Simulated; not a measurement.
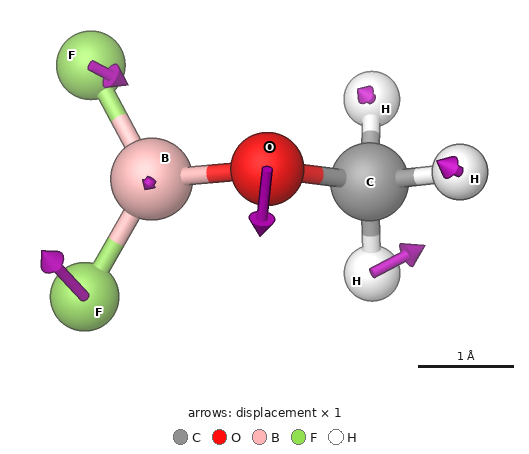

This is a relaxation of CH$_{3}$BF$_{2}$O (coarse preliminary run). The starting structure is drawn; purple arrows show the displacements, at their true length. The two geometries are superimposed by the best rigid fit.

A ball-and-stick model, seen face on.

The start comes from a force field.

Computed with an electronic-structure code, RKS PBE-D4/def2-SVP. Settings: force threshold 0.03 eV/Å; at most 200 steps.

**What happened in the run?**

An F atom moves most after the best rigid fit: 0.95 Å. By element the largest moves are F 0.95 Å, O 0.88 Å, H 0.68 Å, B 0.15 Å, C 0.06 Å. Among the contacts that change: B–F 1.467 → 1.340 Å, B–F 1.451 → 1.331 Å, B–O 1.447 → 1.350 Å, C–H 1.171 → 1.109 Å. Among the angles between lasting bonds that change: C–O–B 106.3° → 122.3°, H–C–H 115.4° → 109.0°, O–B–F 124.8° → 119.0°. Among other motions, groups turn about B–O by about 90°, C–O by about 55°. The energy falls by 126.6 kJ/mol in 15 accepted moves (16 points after the start). Largest force component: 3.6 eV/Å at the start, 0.015 eV/Å at the end. The line search rejected the trial step at point 13 of the run, counted from 0. The run took of the order of 50 core-seconds on a shared host.
